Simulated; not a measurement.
# Electrostatic potential of two layers of 1T-VSeTe

Two layers of 1T-VSeTe between vacuum on both sides (LDA, 24 × 24 k-points in the plane). The curve is the electrostatic potential energy of an electron, averaged over planes parallel to the surface; zero is the Fermi level.

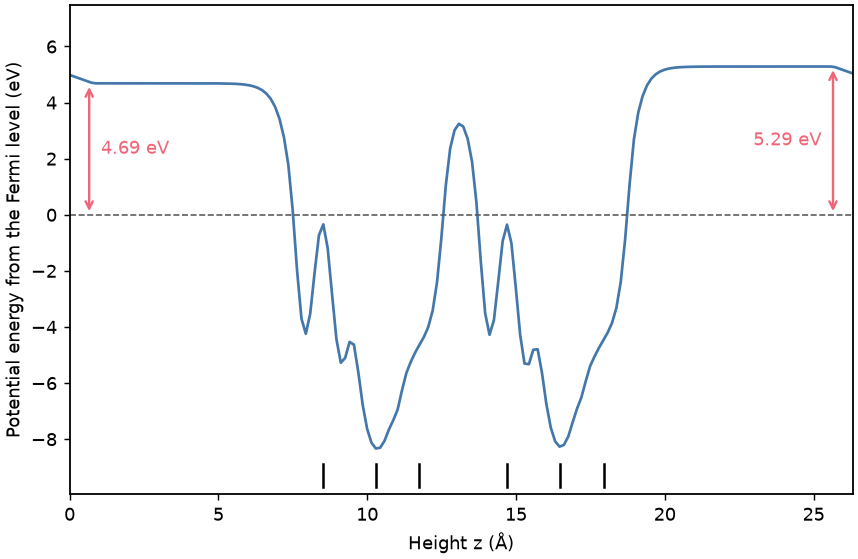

Away from the layers the potential is flat, and its height above the Fermi level is the work function: 5.29 eV on the upper face and 4.69 eV on the lower one. The difference of 0.60 eV is the step that the slab's dipole makes between its two sides. The kink at the cell's edge is the counter-step of the dipole correction. The ticks at the foot mark the six atomic layers, 9.5 Å from the first to the last. Near the atoms the curve depends on how their cores are smoothed; only its flat parts count here. Whether such a sheet can be made isn't tested here.

Unless a measurement is named, the values are calculated.

Run time: 2.9 min on 4 threads of Arm Neoverse V2, shared host (SCF and DOS, LDA, spin-polarised, VTeSe, 6 atoms, k-mesh 24×24×1, cutoff 420 eV).
